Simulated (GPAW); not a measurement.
# Where the electrons go in MnO

MnO, hexagonal, space group P6₃mc (No. 186), with a = 3.448 Å and c = 5.436 Å. The map shows the electron density less that of free, spherical, neutral atoms set at the same places, in a plane through a Mn atom and its nearest O neighbour. It comes from a density by PBE in GPAW (a 550 eV cutoff and 6 × 6 × 4 k-points). The geometry is the one relaxed with PBE. The run is spin-polarised and started ferromagnetic. Orange marks more electrons than in the free atoms, purple fewer; grey discs hide the 0.65 Å about each nucleus in or near the plane.

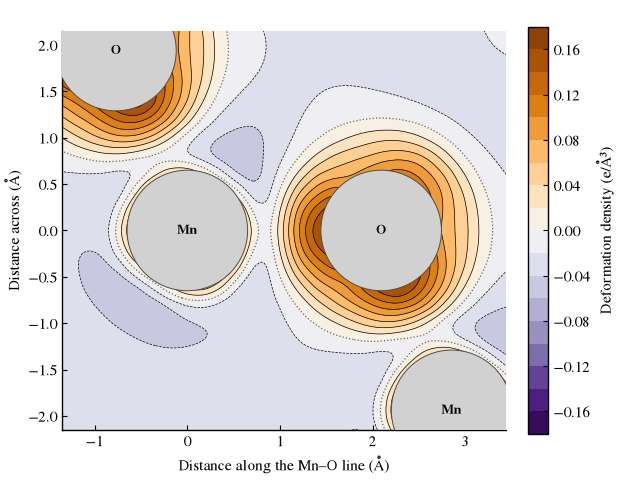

Mn and O are 2.08 Å apart. Halfway between them the deformation density is 0.044 e/Å³. Counted over the region closer to an atom than to any other, the charges are O −0.30 e and Mn +0.30 e (positive where electrons were lost). Whether MnO takes this structure at room conditions isn't tested here.

Values given without a source come from calculations.

Run time: 31 s on 4 MPI ranks of Arm Neoverse N1, shared host (GPAW, SCF and density, PBE, spin-polarised, MnO, 4 atoms, k-mesh 6×6×4, cutoff 550 eV).
